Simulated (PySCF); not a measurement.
**C₄H₁₀N+: a tour of settings**

Which settings matter for C₄H₁₀N+ (`[NH3+]C1CCC1`), and how do bad ones show?

The runs use PySCF 2.14.0, with density-fitted response routines of our own; the level of theory stands in each step. All values are computed, except where a source is named. Atoms count from 0, in the outputs and in this text.

**1. The starting structure**

15 atoms, charge 1, multiplicity 1; geometry from: GFN2-xTB.

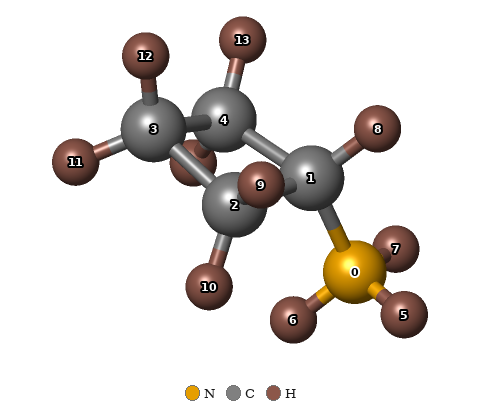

As it starts; nitrogen amber, carbon grey, hydrogen brown, atoms numbered.

**2. NMR shieldings: PBE0/pcSseg-1**

The job: settings as JSON, then the geometry in Å.

```
{"job": {"kind": "nmr", "xc": "PBE0", "basis": "pcSseg-1"}, "charge": 1, "multiplicity": 1}
N      1.700000    -0.439738    -0.265938
C      0.453042    -0.119829     0.505519
C     -0.782655    -0.917171     0.080117
C     -1.553491     0.404737    -0.089991
C     -0.236890     1.182387     0.091164
H      2.028434    -1.389696    -0.049848
H      1.496715    -0.382990    -1.273579
H      2.448462     0.229119    -0.043512
H      0.688701    -0.187139     1.567431
H     -1.177392    -1.604862     0.822139
H     -0.646759    -1.455379    -0.855847
H     -2.052717     0.538617    -1.044046
H     -2.267781     0.586216     0.706264
H     -0.247864     1.968126     0.840705
H      0.145781     1.595591    -0.839835
```

Level: GIAO PBE0/pcSseg-1 NMR shielding, non-relativistic, gas phase.

Command:

```
$ OMP_NUM_THREADS=1 python probes_run.py task.json out
```

The driver reads the jobs from task.json and runs them one after another.

Log:

```text
coarse grid: 11608 points
cycle   1  E = -212.5730251882  dE =  8.370e-01  |g| = 3.625e-01  |ddm| = 3.266e+00
cycle   2  E = -212.5712424844  dE =  1.783e-03  |g| = 4.121e-01  |ddm| = 9.682e-01
cycle   3  E = -212.6126936263  dE = -4.145e-02  |g| = 4.531e-02  |ddm| = 3.989e-01
cycle   4  E = -212.6130607340  dE = -3.671e-04  |g| = 1.416e-02  |ddm| = 4.240e-02
cycle   5  E = -212.6130968138  dE = -3.608e-05  |g| = 5.324e-03  |ddm| = 1.148e-02
cycle   6  E = -212.6131025972  dE = -5.783e-06  |g| = 6.474e-04  |ddm| = 3.768e-03
final grid: 109544 points
cycle   7  E = -212.6410004886  dE = -4.198e-05  |g| = 9.234e-03  |ddm| = 3.029e-02
cycle   8  E = -212.6409925432  dE =  7.945e-06  |g| = 1.103e-02  |ddm| = 1.555e-02
cycle   9  E = -212.6410215572  dE = -2.901e-05  |g| = 3.148e-04  |ddm| = 8.301e-03
cycle  10  E = -212.6410215749  dE = -1.768e-08  |g| = 1.110e-04  |ddm| = 3.613e-04
cycle  11  E = -212.6410215771  dE = -2.235e-09  |g| = 4.789e-05  |ddm| = 1.079e-04
cycle  12  E = -212.6410215776  dE = -4.795e-10  |g| = 4.857e-06  |ddm| = 3.313e-05
converged SCF energy = -212.6410215776

GIAO shielding tensors (ppm)
atom      isotropic    diamagn.    paramagn.     s11        s22        s33       span
  0 N      191.562     319.269    -127.707    175.021    181.911    217.754     42.732
  1 C      134.225     254.666    -120.441    108.552    131.872    162.253     53.701
  2 C      158.642     249.241     -90.599    143.186    150.389    182.350     39.164
  3 C      174.235     248.896     -74.661    163.145    171.605    187.956     24.811
  4 C      158.677     249.239     -90.562    143.181    150.427    182.424     39.243
  5 H       26.730      27.538      -0.808     20.635     22.647     36.908     16.273
  6 H       27.150      29.841      -2.691     21.989     24.781     34.678     12.689
  7 H       26.731      27.536      -0.805     20.642     22.645     36.906     16.264
  8 H       27.415      31.483      -4.069     23.401     27.455     31.387      7.986
  9 H       28.534      29.415      -0.880     24.902     25.829     34.873      9.972
 10 H       29.528      30.826      -1.298     26.435     27.998     34.149      7.714
 11 H       29.179      28.816       0.363     25.350     26.197     35.991     10.641
 12 H       29.140      29.092       0.048     25.935     25.960     35.527      9.592
 13 H       28.537      29.411      -0.875     24.905     25.827     34.879      9.974
 14 H       29.527      30.825      -1.298     26.435     27.997     34.149      7.713
```

It took 15 s on 1 thread of Arm Neoverse V1, shared host; peak memory 0.64 GiB.

The references, computed at this level on geometries of the same kind, shield at (ppm): 1H TMS 31.72, 13C TMS 186.9, 15N NH3 267.7. Their shielding less the atom's gives the shift. The references are single molecules in the gas phase, so shifts against H2O, NH3, PH3, H3PO4 or CFCl3 are not on the usual liquid scales and can be off by tens of ppm. Atoms listed in one row are averaged.

```csv
atoms,environment,σ (ppm),δ (ppm)
C1,sp3 CH bonded to N,134.2,52.7
"C2, C4",sp3 CH2 in a ring,158.7,28.3
C3,sp3 CH2 in a ring,174.2,12.7
"H5, H6, H7",hydrogen on an ammonium nitrogen,26.87,4.85
H8,hydrogen on an sp3 CH bonded to N,27.41,4.30
"H9, H13",hydrogen on an sp3 CH2 in a ring,28.54,3.18
H12,hydrogen on an sp3 CH2 in a ring,29.14,2.58
H11,hydrogen on an sp3 CH2 in a ring,29.18,2.54
"H10, H14",hydrogen on an sp3 CH2 in a ring,29.53,2.19
N0,ammonium nitrogen,191.6,76.2
```

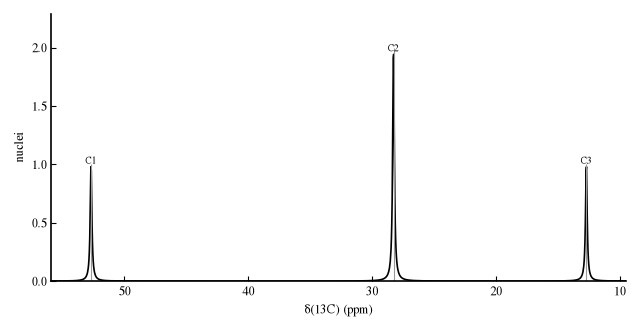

13C lines at the computed shifts, without couplings. Lines are broadened to a width of 0.16 ppm (Lorentzian).

Charges from the same density, by scheme (e):

```csv
atoms,Mulliken,IAO,Hirshfeld,ESP fit
N0,-0.20,-0.31,0.02,-0.84
C1,-0.25,-0.03,0.06,0.35
"C2, C4",-0.15,-0.28,-0.06,-0.31
C3,-0.22,-0.26,-0.05,0.13
```

Mulliken charges:

N0 -0.20; C1 -0.25; C2 -0.15; C3 -0.22; C4 -0.15; H5 0.28; H6 0.27; H7 0.28; H8 0.18; H9 0.18; H10 0.13; H11 0.16; H12 0.16; H13 0.18; H14 0.13

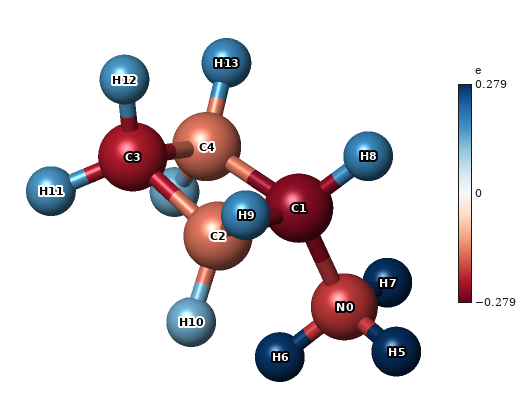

Mulliken charges, as colours on the atoms.

Mayer bond orders: N0–C1 0.83, C1–C2 0.99, C2–C3 1.05, C3–C4 1.05, C4–C1 0.99.

Ring of atoms C1, C2, C3, C4: NICS(0) 0.1, NICS(1) -0.5, NICS(1)zz 3.6 ppm (means of both faces). The ring holds saturated atoms, so no π current runs round it: these values come from its σ bonds, any local π bonds and neighbouring rings, and say nothing of aromaticity.

**3. Ultraviolet spectrum: PBE0/def2-SVPD**

The job, as its differences from that of step 2:

```diff
@@ -1,2 +1,2 @@
-{"job": {"kind": "nmr", "xc": "PBE0", "basis": "pcSseg-1"}, "charge": 1, "multiplicity": 1}
+{"job": {"kind": "uv", "xc": "PBE0", "basis": "def2-SVPD", "nstates": 6, "ntriplets": 2}, "charge": 1, "multiplicity": 1}
 N      1.700000    -0.439738    -0.265938
```

Level: TDDFT PBE0/def2-SVPD, vertical, gas phase, core orbitals frozen in the response.

Log:

```text
coarse grid: 11608 points
cycle   1  E = -212.4674822474  dE =  7.853e-01  |g| = 3.561e-01  |ddm| = 5.666e+00
cycle   2  E = -212.4652917565  dE =  2.190e-03  |g| = 4.067e-01  |ddm| = 1.818e+00
cycle   3  E = -212.5069902978  dE = -4.170e-02  |g| = 4.346e-02  |ddm| = 6.928e-01
cycle   4  E = -212.5073513705  dE = -3.611e-04  |g| = 1.359e-02  |ddm| = 1.165e-01
cycle   5  E = -212.5073872797  dE = -3.591e-05  |g| = 4.968e-03  |ddm| = 3.033e-02
cycle   6  E = -212.5073925282  dE = -5.249e-06  |g| = 6.540e-04  |ddm| = 9.330e-03
final grid: 109544 points
cycle   7  E = -212.5347096598  dE = -4.703e-05  |g| = 8.669e-03  |ddm| = 1.334e-01
cycle   8  E = -212.5347030674  dE =  6.592e-06  |g| = 1.020e-02  |ddm| = 2.879e-02
cycle   9  E = -212.5347287119  dE = -2.564e-05  |g| = 3.501e-04  |ddm| = 1.635e-02
cycle  10  E = -212.5347287369  dE = -2.500e-08  |g| = 1.205e-04  |ddm| = 1.657e-03
cycle  11  E = -212.5347287397  dE = -2.750e-09  |g| = 5.176e-05  |ddm| = 2.973e-04
cycle  12  E = -212.5347287402  dE = -5.752e-10  |g| = 6.246e-06  |ddm| = 1.074e-04
converged SCF energy = -212.5347287402

Static polarisability (au): isotropic 49.566, principal 44.279 49.423 54.997

Singlet excitations
state   eV       nm        f      main configurations
  1   7.6796    161.4   0.01165   H->L 0.99
  2   7.7580    159.8   0.00370   H-1->L 0.96
  3   8.1739    151.7   0.03358   H-2->L 0.95
  4   8.7886    141.1   0.00035   H->L+1 0.96
  5   8.8884    139.5   0.02266   H-1->L+1 0.94
  6   9.2816    133.6   0.00757   H-2->L+1 0.92

Triplet excitations (Tamm-Dancoff, eV): 7.6022 7.6532
```

Wall time 28 s (1 thread of Arm Neoverse V1, shared host); peak memory 0.73 GiB.

Frontier orbitals and where they lie:

```csv
orbital,eV,atoms
HOMO−3,-15.31,"C1 25 %, C4 21 %, C2 21 %"
HOMO−2,-14.00,"C3 31 %, H12 16 %, C4 14 %"
HOMO−1,-13.58,"C3 25 %, H11 15 %, C4 13 %"
HOMO,-13.54,"C2 24 %, C4 24 %, C3 22 %"
LUMO,-4.77,"N0 21 %, H5 17 %, H7 17 %"
LUMO+1,-3.47,"H6 24 %, N0 14 %, H10 9 %"
LUMO+2,-3.04,"H7 26 %, H5 26 %, N0 20 %"
```

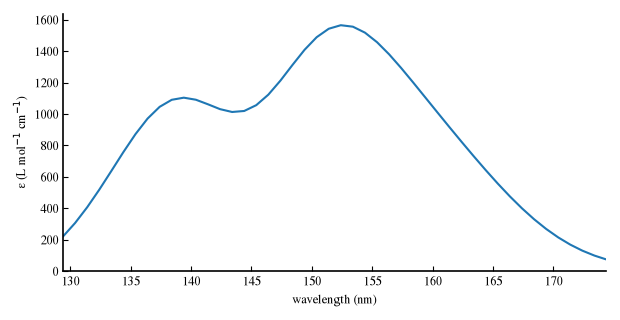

Absorption spectrum: each of the 6 states is a Gaussian band of 0.4 eV half-width at 1/e. Beyond the last state computed it falls off for lack of states.

Ground-state properties from the same run:

```csv
property,computed
polarisability (Å³),7.34
HOMO–LUMO gap (eV),8.77
−ε(HOMO) (eV),13.54
```

[end of part 1 of 2]
